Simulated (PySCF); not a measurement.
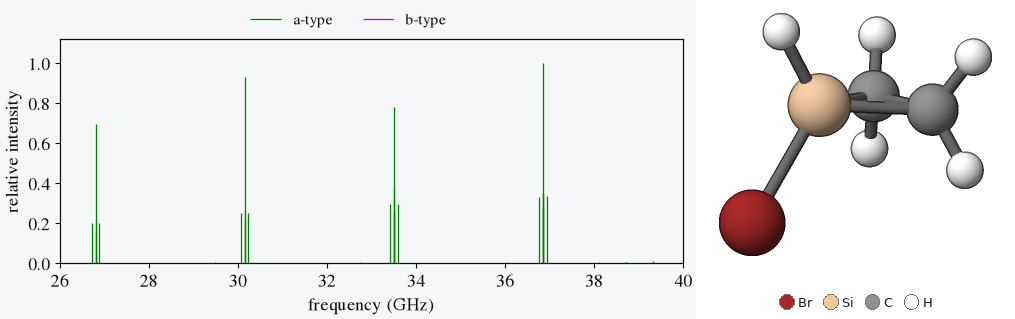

C₂H₅BrSi, SMILES Br[SiH]1CC1. Simulated rotational absorption lines between 26 and 40 GHz at 10 K: rigid rotor with the equilibrium constants and dipole of one optimised conformer (PBE0-D3(BJ)/def2-SVP, PySCF), commonest isotopes; no centrifugal distortion, hyperfine structure, internal rotation or nuclear-spin weights; lines within 1 MHz of each other are summed. Lines of different type are drawn apart.

Q: What are the rotational constants, and what kind of rotor is it?

A: Rotational constants A, B, C = 11.23, 1.684, 1.667 GHz; Ray's κ = −1.00, a near-prolate asymmetric top.

Q: Which dipole components drive the lines?

A:
|μa|, |μb|, |μc| = 1.31, 0.26, 0.00 D; a-type lines carry 98 % of the intensity in this range.

Note: coarse grid, loose stop and no frequency check, small forces are noise and the end may be a saddle.

Cost: the PBE0-D3(BJ)/def2-SVP geometry optimisation behind this (9 atoms in its input) needed 31 s of wall time on one thread of Arm Neoverse V2, with a peak memory of 0.42 GiB. The host was shared with other jobs, which can slow a run.
